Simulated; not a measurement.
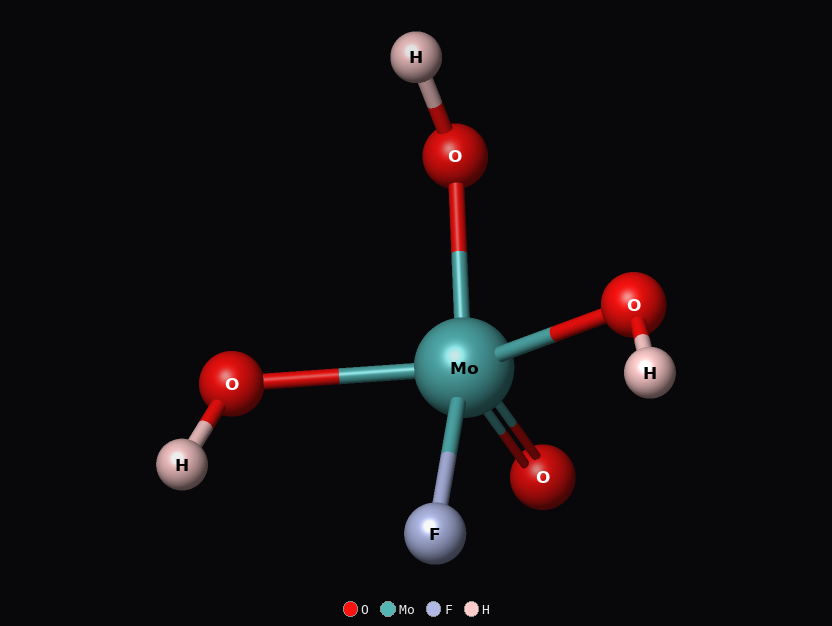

Rendered structure (ball-and-stick style).

The species is neutral and a spin singlet. The geometry was computed by an optimisation with PBE0-D4/def2-TZVP. No frequency run is at hand to confirm it as a minimum.

> Count the atoms of each element.

FH3MoO4, 9 atoms: 1 fluorine, 3 hydrogen, 1 molybdenum and 4 oxygen.

> Give a SMILES string for it.

[O]=[Mo]([OH])([OH])([OH])[F]

> How many sets of symmetry-equivalent atoms are there?

7: 1 O, 1 Mo, 2 O, 1 O, 1 F, 2 H, 1 H.

Run time: the PBE0-D4/def2-TZVP relaxation behind this took 41 s of wall time on one NVIDIA H100 GPU, with 2 threads of AMD EPYC 7R13. Shared host and GPU; development build.
